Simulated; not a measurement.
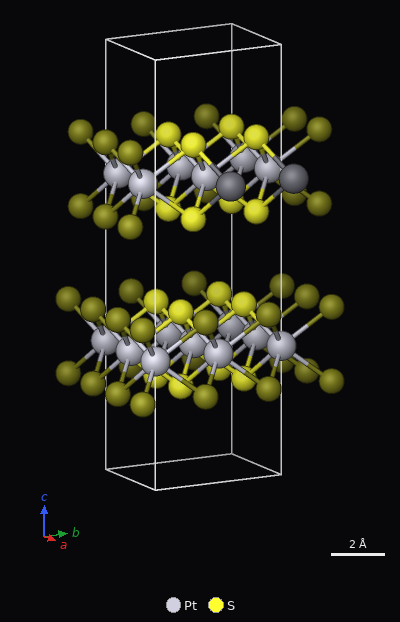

**Figure 1.** The structure as given in the input (ball-and-stick view of the 2 × 2 repeat of the cell, with the vacuum cut short, seen slightly off an axis; neighbours outside the cell are drawn fainter). An atom can appear more than once, as a periodic image. Near neighbours in the periodic cell (some may lie outside the picture): Pt has 6 S at 2.43 Å; S has 3 Pt at 2.43 Å.

Single-point calculation, with input and output: PtS2

System: PtS2 (slab, 6 atoms in the cell).
Method: DFT PBE+D3(BJ), scalar-relativistic, plane waves, PAW, PAW set soft_1, no spin polarisation.

Figures and captions count atoms from 1; the log counts them from 0 in places.

## Input file
```yaml
crystal:
  lattice:
    - [3.4284635896, 0.0, 0.0]
    - [-1.7142317948, 2.9691365645, 0.0]
    - [0.0, 0.0, 23.1690059799]
  atoms:
    - { symbol: Pt, position: [0.0, 0.0, 0.2553951387] }
    - { symbol: S, position: [0.3333333333, 0.6666666667, 0.3165652854] }
    - { symbol: S, position: [0.3333333333, 0.6666666667, 0.194224992] }
    - { symbol: Pt, position: [0.5, 0.0, 0.539157981] }
    - { symbol: S, position: [0.8333333333, 0.6666666667, 0.6003281277] }
    - { symbol: S, position: [0.8333333333, 0.6666666667, 0.4779878342] }
basis:
  ecutwfc: 420
kpoints:
  mp_grid: { grid: [12, 12, 1] }
hamiltonian:
  xc: pbe
  pseudopotentials: { kind: paw, paw: { folder: soft_1 } }
  dispersion: d3bj
scf:
  occupations: { method: gaussian, width: 0.1 }
output:
  forces: true
  eigenvalues: true
  write_density: true
  write_potential: true
  elf: true
  volumetric_format: npy
efield:
  axis: 3
  dipole_correction: true
  ramp_width: 0.04
```

Run as:
```bash
dft run input.yaml --threads 1 --pin off --max-ram 3072MiB --backend cpu --events-out ev --progress --plain --runs-dir out
```

## Log
```
Engine: dft, aarch64-unknown-linux-gnu
Pseudopotentials: kind: paw
Pseudopotential: Pt, paw, valence charge 18, recommended cutoff 420 eV (normal), [file]
Pseudopotential: S, paw, valence charge 6, recommended cutoff 420 eV (normal), [file]
Functional definition: PBE
  parameter kappa = 0.804
  parameter beta = 0.06672455060314922
  exchange = pbe_x(kappa = kappa, mu = beta*pi^2/3)
  correlation = pbe_c(beta = beta)
Crystal: 6 atoms, lattice volume = 235.851 Å³
Basis set: ecut = 420 eV, 4565 PW (Γ), exchange–correlation on 48×48×320 points (8 copies of the dense FFT grid, shifted against one another)
Bands: 36, of which v1, the nominal top of the filled ones, is band 30 counted from 1 (29 counted from 0)
Symmetry: 2 space group operations
k-points: 43 of 144 (time reversal used)
Non-local potential: Pt, projectors of the file, l = 0: 3, l = 1: 2, l = 2: 2, l = 3: 1
Non-local potential: S, projectors of the file, l = 0: 2, l = 1: 2, l = 2: 1
PAW form: soft (Blöchl's): semilocal exchange-correlation on the pseudo side does not see the compensation charge
PAW one-centre angular grid: Pt, 590 points (default); XC on 64 Gauss nodes
PAW one-centre angular grid: S, 110 points (default); XC on 64 Gauss nodes
Initial density: superposition of atomic densities (neutral atoms: chi_scale 0, normalization atom)
Initial wavefunctions: pseudopotential atomic-orbital guess
Functional: x = pbe(κ = 0.804, μ = 0.2195149727645171), c = pbe(β = 0.06672455060314922)
SCF iter   1: F=—  HF=-28660.267012 eV  |F-HF|=—  |Δ(HF+E_count)|=         —  Δρ=6.28e-2  dr2=1.26e1  ethr=3.10e-3  p=0.000 e·Å  D=2.32e-6 V/Å  ΔV_dip=-0.00 eV  dr2_dipole=6.79e-8  V_vac-E_F(+/−)=4.68/4.68 eV  ⟨swp⟩=10.6  Hψ=8622  notcnv=0
efield: sawtooth ramp at fractional position 0.8773 (placed from the atoms, in the widest stretch of the axis that holds none; the zero of the levels goes with the place), width 0.0400; the density the first Hamiltonian is built on has a dipole p = 0.000 e·Å; the dipole correction subtracts the counter field D = 2.32e-6 V/Å, which shifts the + side's vacuum level by -0.00 eV against the − side's; the planar-averaged density in the ramp window peaks in size at 9.5e-6 e/Å³
preconditioner: auto → LDOS  [metal: Δε(μ)=0.028 eV  Ē_g=7.734 eV  σ=0.100 eV  W_gap=0.15  n_scr=34 (ndim 8)  ℏωp=16.0 eV  f_vac=0.469  D(μ)=5.85/eV (n_scr^D=20)  β→1.0]
SCF iter   2: F=—  HF=-28658.547837 eV  |F-HF|=—  |Δ(HF+E_count)|=    1.72e0  Δρ=1.87e-2  dr2=1.63e0  ethr=3.10e-3  p=-0.001 e·Å  D=-9.55e-4 V/Å  ΔV_dip=0.02 eV  dr2_dipole=1.62e-3  V_vac-E_F(+/−)=4.93/4.91 eV  ⟨swp⟩=3.0  Hψ=3449  notcnv=0  defer=42
SCF iter   3: F=—  HF=-28658.345096 eV  |F-HF|=—  |Δ(HF+E_count)|=   2.03e-1  Δρ=1.26e-2  dr2=4.63e-1  ethr=2.72e-3  p=0.000 e·Å  D=2.18e-4 V/Å  ΔV_dip=-0.01 eV  dr2_dipole=3.13e-4  V_vac-E_F(+/−)=5.17/5.17 eV  ⟨swp⟩=3.5  Hψ=3690  notcnv=0  defer=42
SCF iter   4: F=—  HF=-28658.206015 eV  |F-HF|=—  |Δ(HF+E_count)|=   1.39e-1  Δρ=2.07e-3  dr2=2.88e-2  ethr=7.72e-4  p=0.000 e·Å  D=5.04e-5 V/Å  ΔV_dip=-0.00 eV  dr2_dipole=2.14e-5  V_vac-E_F(+/−)=5.16/5.16 eV  ⟨swp⟩=3.5  Hψ=3505  notcnv=0  defer=37
SCF iter   5: F=—  HF=-28658.200574 eV  |F-HF|=—  |Δ(HF+E_count)|=   5.44e-3  Δρ=4.92e-4  dr2=8.31e-4  ethr=4.81e-5  p=0.000 e·Å  D=5.58e-5 V/Å  ΔV_dip=-0.00 eV  dr2_dipole=1.16e-5  V_vac-E_F(+/−)=5.20/5.20 eV  ⟨swp⟩=2.3  Hψ=2722  notcnv=0  defer=37
SCF iter   6: F=—  HF=-28658.200713 eV  |F-HF|=—  |Δ(HF+E_count)|=   1.39e-4  Δρ=9.41e-5  dr2=2.61e-5  ethr=1.38e-6  p=0.000 e·Å  D=4.34e-5 V/Å  ΔV_dip=-0.00 eV  dr2_dipole=1.43e-7  V_vac-E_F(+/−)=5.21/5.21 eV  ⟨swp⟩=2.2  Hψ=2474  notcnv=0  defer=37
SCF iter   7: F=—  HF=-28658.200577 eV  |F-HF|=—  |Δ(HF+E_count)|=   1.36e-4  Δρ=3.38e-5  dr2=5.86e-6  ethr=4.35e-8  p=0.000 e·Å  D=1.79e-5 V/Å  ΔV_dip=-0.00 eV  dr2_dipole=9.40e-8  V_vac-E_F(+/−)=5.21/5.21 eV  ⟨swp⟩=2.1  Hψ=2466  notcnv=0  defer=37
SCF iter   8: F=—  HF=-28658.200580 eV  |F-HF|=—  |Δ(HF+E_count)|=   2.74e-6  Δρ=1.42e-5  dr2=9.96e-7  ethr=9.77e-9  p=0.000 e·Å  D=6.79e-6 V/Å  ΔV_dip=-0.00 eV  dr2_dipole=1.90e-9  V_vac-E_F(+/−)=5.22/5.22 eV  ⟨swp⟩=2.0  Hψ=2327  notcnv=0  defer=37
SCF iter   9: F=-28658.200580 eV  HF=-28658.200579 eV  |F-HF|=3.27e-8  |Δ(HF+E_count)|=   8.70e-8  Δρ=3.09e-6  dr2=4.63e-8  ethr=1.67e-10  p=0.000 e·Å  D=2.86e-6 V/Å  ΔV_dip=-0.00 eV  dr2_dipole=8.38e-10  V_vac-E_F(+/−)=5.22/5.22 eV  ⟨swp⟩=15.6  Hψ=14886  notcnv=0
SCF 1 converged in 9 iterations: F = -28658.200580 eV  dr2 = 4.63e-8
  greatest PAW one-centre occupation: 1.000 electrons in one spin orbital (limit 2), on the Pt atom at site 3 (counted from 0), in its partial waves of l = 0
```

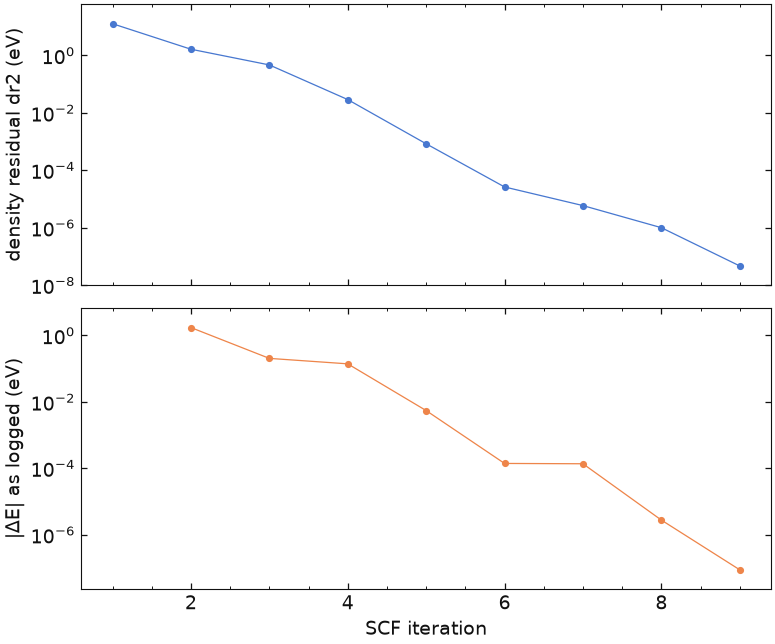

**Figure 2.** Convergence of the self-consistent field: density residual dr2 and size of the energy change against the SCF iteration. The residual falls at every step.

```
WARN: The output density's exchange-correlation potential varies sharply where the density is thin. Do not read a vacuum level from v_tot or v_xc, or from such a field of the output density. On a cell that repeats whose density bears no net charge and no dipole along the vacuum's axis use v_es (v_loc + v_h of the components); under efield.dipole_correction with no amplitude use v_es + v_field, which holds any external_charges[].barrier, or the levels of the report's work_function block, which leave it out; under a non-zero efield.amplitude the vacuum is tilted and has no level; on a cell that repeats and bears such a dipole with no correction it is tilted too, and efield.dipole_correction with no amplitude gives each side of its ramp a level where efield: is served; in a cell that repeats whose density bears a net charge (total_charge, or a fill off its count) it is curved and has none; of a slab under crystal.periodic whose density bears no net charge use v_es, which has a level on each side, short of where the two are joined; of another it falls or rises all the way out and has none; of a slab beside external_charges read slab_vacuum_level instead, which it has where they leave it neutral. The grid or the basis barely resolves most such structure, and the values can differ between equally converged runs; as a rule a tighter scf.convergence.dr2_threshold does not remove it. Where the density itself ripples (under the LDA too) a higher basis.ecutwfc lessens it. The files hold the spikes' plane waves up to the density's cutoff. Files: v_tot_of_output_density and the like, and their columns of v_z.tsv (output.write_potential); v_xc_of_output_density and the like, and their columns of v_comp_z.tsv (output.write_potential_components). Measured: with its Gaussian average of σ = 0.25 Å subtracted twice, the exchange-correlation potential is over 0.1 eV at 24 of the grid points where the equally averaged density (valence and model cores) is under 1e-3 e/Å³, and 0.212 eV at the most among them, at an averaged density of 2.4e-8 e/Å³. The input density's (outcome.potential() and, of a run that writes arrays, v_tot and v_xc) is over 0.1 eV, so measured, at 190 points of its own thin density, 0.154 eV at the most. See output.write_potential in the manual, Limitations
SCF converged after 9 iterations
Free energy (F): -28658.200580 eV
Harris-Foulkes:  -28658.200579 eV  (|F-HF|=3.27e-8)
Internal energy: -28658.178536 eV  (E = F + TS)
E sigma→0 (E₀):  -28658.189558 eV
Entropy (-TS):   -0.022043 eV (-3.674 meV/atom)
Fermi energy:    2.456611 eV
Dipole field:    D = -0.000033 V/Å  (p = -0.000043 e·Å, saw-weighted, corrected)
Work function:   Φ+ = 5.2170 eV   Φ− = 5.2163 eV
Levels:          The Fermi level and band energies are counted from a zero that moves with the ramp; work functions are not
--- Per-component energies (eV) ---
  E_band       = -1141.702990
  E_kinetic    = 1608.006892
  E_local      = -36865.745741  (includes V_loc(G=0)·N_el)
  E_nonlocal   = 546.449920
  E_hartree    = 17555.063219
  E_xc         = -815.307055
  E_vxc        = -867.064768  (∫ρ·V_xc dr)
  E_paw        = -21401.519215  (= ΣΔE_a)
  E_vpaw       = -673.508085  (= ΣTr[D̂ρ^β])
  E_aug_tail   = 0.002250  (compensation charges beyond the density's cutoff)
  E_efield     = 0.000000  (sawtooth field / dipole correction)
  E_vefield    = 0.000000  (∫n·V_field dr)
  E_ewald      = 10716.756545
  E_disp       = -1.885351  (pairwise vdW)
  E_smearing   = -0.022043  (= −TS)
  E_closure    = 0.000000  (closes the sum)
  Σ components = -28658.200580   (vs F -28658.200580, Δ=0.00e0)
--- Forces (eV/Å), atoms counted from 1 ---
  atom   1  Pt     0.00000000     0.00320727     0.21826390
  atom   2  S      0.00000000     0.00011527     0.02152189
  atom   3  S      0.00000000    -0.00332304    -0.07255256
  atom   4  Pt     0.00000000     0.00320734    -0.21826396
  atom   5  S      0.00000000    -0.00332307     0.07256455
  atom   6  S      0.00000000     0.00011529    -0.02153691
  max |Σ_I F_I| component: 3.08e-6 eV/Å
--- Band table (eV; the first three rows and the last of 43) ---
  k-point 0: bands = ["-96.8307", "-96.8306", "-51.2458", "-51.2458", "-50.8464", "-50.8464", "-50.8460", "-50.8460", "-12.8193", "-12.7961", "-10.9245", "-10.8722", "-4.4161", "-4.2510", "-2.9598", "-2.9590", "-2.9584", "-2.9577", "-2.2328", "-2.2321", "-2.2313", "-2.2302", "-0.1896", "0.0216", "0.3873", "0.9290", "2.7758", "2.7873", "2.7980", "2.8083", "3.1527", "3.1620", "3.1716", "3.1818", "5.6287", "5.8329"]
  k-point 1: bands = ["-96.8306", "-96.8306", "-51.2455", "-51.2455", "-50.8486", "-50.8485", "-50.8466", "-50.8466", "-12.7425", "-12.7193", "-10.8960", "-10.8451", "-4.3345", "-4.1711", "-3.0688", "-3.0670", "-2.8791", "-2.8768", "-2.3156", "-2.3080", "-2.3052", "-2.3001", "-0.2526", "-0.0748", "0.4740", "0.9830", "2.5606", "2.6052", "2.8610", "2.8707", "2.8996", "2.9322", "3.0093", "3.0336", "6.0409", "6.2139"]
  k-point 2: bands = ["-96.8305", "-96.8305", "-51.2447", "-51.2447", "-50.8544", "-50.8544", "-50.8481", "-50.8481", "-12.5242", "-12.5013", "-10.8160", "-10.7690", "-4.1356", "-3.9870", "-3.3137", "-3.2986", "-2.6450", "-2.6419", "-2.5137", "-2.4994", "-2.4961", "-2.4730", "-0.4895", "-0.3742", "0.5866", "0.9540", "2.1800", "2.3398", "2.3619", "2.5058", "2.6112", "2.6444", "3.0981", "3.1309", "6.8596", "7.0073"]
  k-point 42: bands = ["-96.8299", "-96.8299", "-51.2416", "-51.2416", "-50.8722", "-50.8722", "-50.8604", "-50.8604", "-11.4620", "-11.4551", "-10.4288", "-10.4191", "-4.2125", "-4.1925", "-3.9304", "-3.9246", "-2.8718", "-2.8575", "-2.1480", "-2.0757", "-2.0482", "-2.0305", "-1.1687", "-1.1495", "-0.4461", "-0.3524", "0.0979", "0.1013", "1.6832", "1.7938", "2.7561", "2.9161", "3.7517", "3.8085", "7.2377", "7.2395"]
```

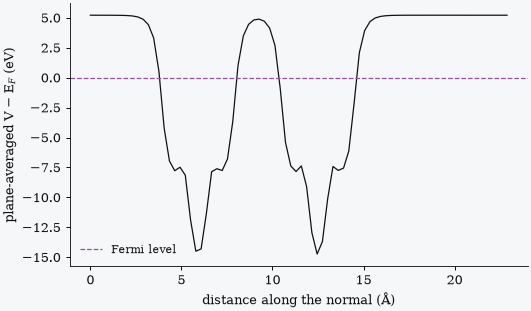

**Figure 3.** Plane average of the electrostatic potential energy of an electron across the cell, from the Fermi level. The vacuum level lies 5.22 eV above the Fermi level.

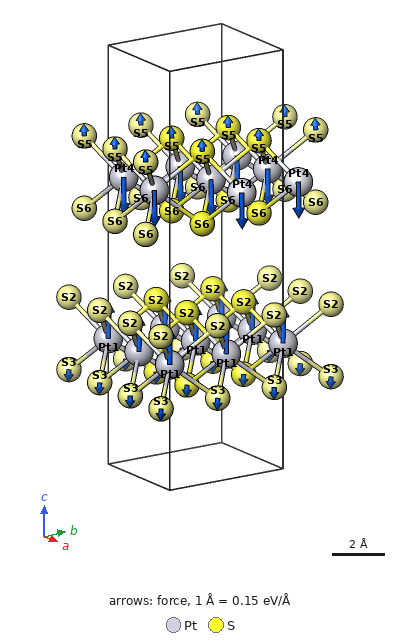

**Figure 4.** Forces on the atoms as blue arrows (ball-and-stick view of the 2 × 2 repeat of the cell, with the vacuum cut short, seen slightly off an axis; neighbours outside the cell are drawn fainter; atoms are numbered from 1 in the order of the input). The largest act on Pt1, Pt4 (0.22 eV/Å); S3, S5 (0.07 eV/Å). The geometry is not a stationary point of this energy.

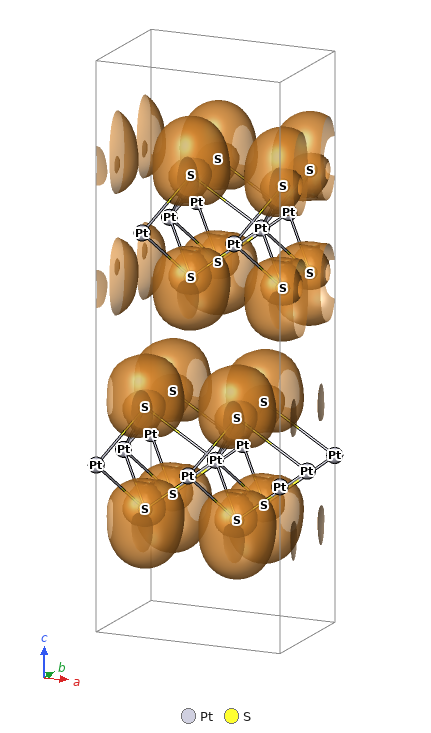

**Figure 5.** Isosurface of the electron localisation function at 0.7 (orange), seen slightly off an axis. Core shells and regions of very low density are left out. Sticks mark near contacts. Profiles from the grid: Pt–S (2.43 Å): the ELF is about 0.40 at the midpoint. In a PAW calculation such maps are meaningful between the atoms, not at the nuclei.

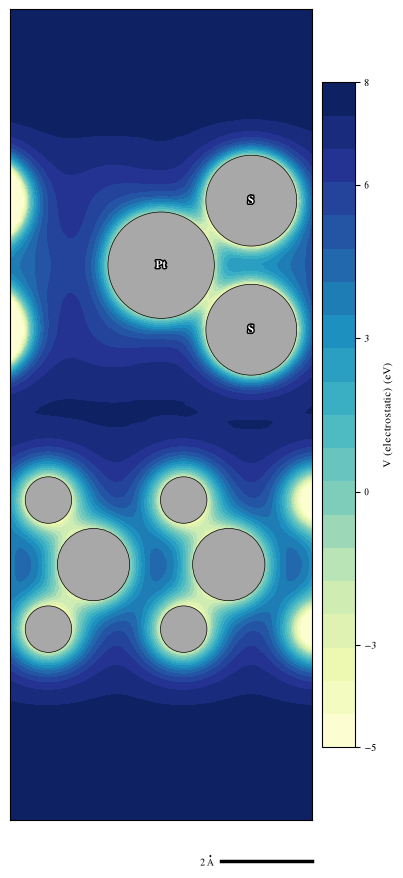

**Figure 6.** Electrostatic potential energy of an electron on the (110) plane of the calculation cell, a cut from vacuum to vacuum. Grey discs, where drawn, cover atomic cores. The section cuts through Pt and S sites.

## Summary

```csv
quantity,value
outcome,converged
electrons treated,60
free energy,−28658.2006 eV
"work function, top face",5.22 eV
"work function, bottom face",5.22 eV
Fermi energy,2.457 eV
gap on the k-point mesh,none (metallic)
work function (upper face),5.22 eV
largest force (length of the vector),0.218 eV/Å
hardware,"1 thread of Arm Neoverse V1, 24 GiB of memory available, shared host"
wall time,44 s
peak memory,0.53 GiB
```

## Notes

Warnings of the run: the exchange-correlation potential is rough where the density is thin. Spin–orbit coupling is left out, which matters for Pt.
